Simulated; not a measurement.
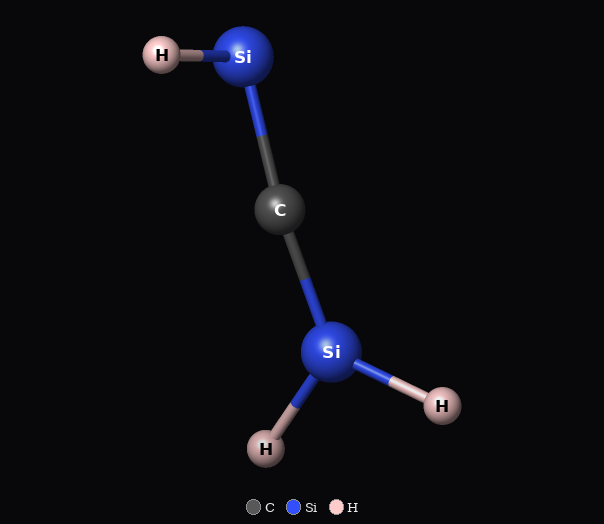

The species has charge −1 and is a spin singlet. The computed structure is the end point of a PBE0-D4/def2-TZVPD optimisation. No frequency run is at hand to confirm it as a minimum. Properties computed with RHF-CCSD(T), frozen core/def2-TZVPPD.

**What is the T1 diagnostic?**

0.022.

Run time: the CCSD(T)/def2-TZVPPD run behind this (6 atoms in its input) took 12 s of wall time on 2 threads of Intel Xeon 6975P-C. The host was shared with other jobs. The program was a development build.
